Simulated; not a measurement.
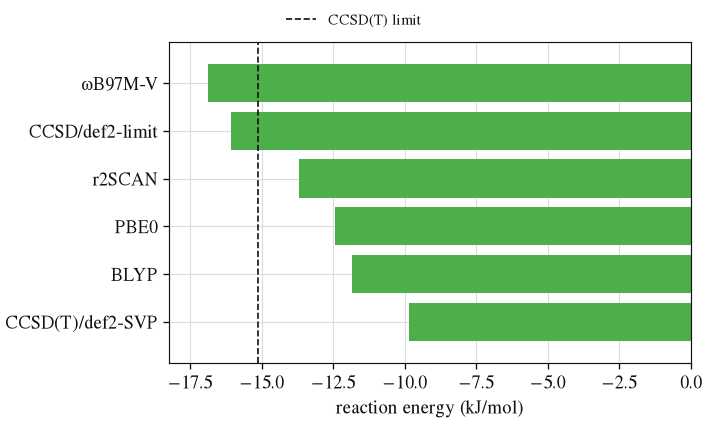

Electronic reaction energy of BSi₂NH₆ ([SiH3][SiH]1BN1) + PH₃ (P) → SiPH₅ ([SiH3]P) + BSiNH₄ (B1N[SiH2]1) (SMILES in brackets) at several levels (functionals in def2-TZVPP unless a basis is named), isolated molecules at PBE0-D4 triple-zeta geometries, minima by their frequencies, no zero-point or thermal terms. The line is frozen-core CCSD(T) at the basis limit (MP2 extrapolated from triple and quadruple zeta, plus CCSD(T) less MP2 in a smaller set). No dispersion term is added to r2SCAN, PBE0 and BLYP. The distance of CCSD(T)/def2-SVP to the limit includes basis error.

**Which level comes closest to the line (CCSD(T) limit), and which misses most?**

Closest CCSD/def2-limit (−16.1 kJ/mol), against −15.1 kJ/mol; farthest CCSD(T)/def2-SVP (−9.9 kJ/mol).

**What do zero-point energy and temperature add?**

Zero-point change 2.6 kJ/mol; at 298.15 K and 1 bar the CCSD(T) limit plus thermal terms gives an enthalpy of reaction of −15.3 and a free energy of −16.5 kJ/mol (harmonic PBE0-D4 modes, ideal gas).
